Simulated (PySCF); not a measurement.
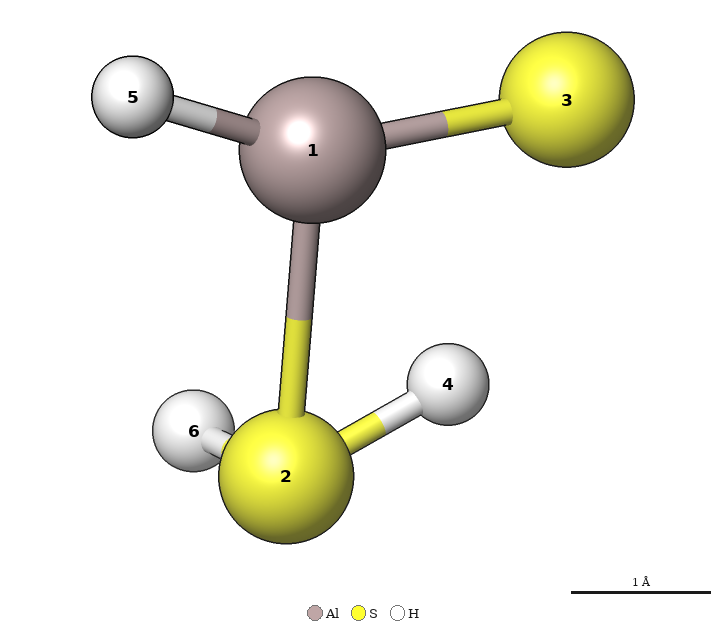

The view is orthographic, and the bar gives the scale. Computed geometry: PBE0-D4/def2-TZVP saddle-point search.

Give an XYZ file in the frame of the picture: x to the right, y up, z towards the viewer, origin at the mean of the atomic positions.

```xyz
6
AlH3S2
Al  -0.08   0.89   0.66
S   -0.27  -1.47  -0.14
S    1.76   1.25  -0.16
H    0.90  -0.80  -0.56
H   -1.38   1.27   1.46
H   -0.94  -1.14  -1.26
```

Cost: the run behind this (6 atoms in its input) took 13 s on 4 threads of AMD EPYC 9R45. The host was shared with other jobs.
